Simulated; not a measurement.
# Y on Ni(100): the work function

The potential energy of an electron, averaged over planes parallel to the surface, for a clean slab of Ni(100) and one with Y on its upper face (PBE). Zero is each slab's Fermi level.

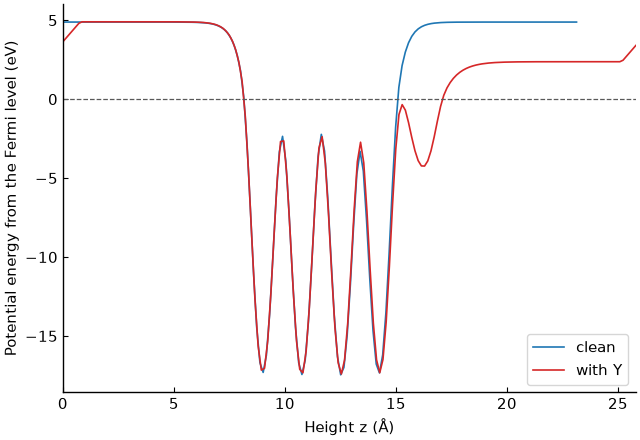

There is one Y atom to 24.8 Å² of surface. Y lowers the work function of the covered face from 4.88 to 2.37 eV; the bare lower face of the same slab stays at 4.90 eV. A drop means that the layer carries a dipole with its positive end outwards, of 0.34 e Å for each adsorbate. The slopes at the cell's edges are the counter-step of the dipole correction.

Unless a measurement is named, the values are calculated.

Measured cost of the runs behind these results (PBE, spin-polarised, cutoff 420 eV), all on 4 threads of Arm Neoverse V1, shared host:

| run | formula | atoms | k-mesh | wall time |
| --- | --- | --- | --- | --- |
| relaxation of atoms | Ni | 4 | 12×12×1 | 47 s |
| relaxation of atoms and DOS | YNi16 | 17 | 6×6×1 | 17 min |
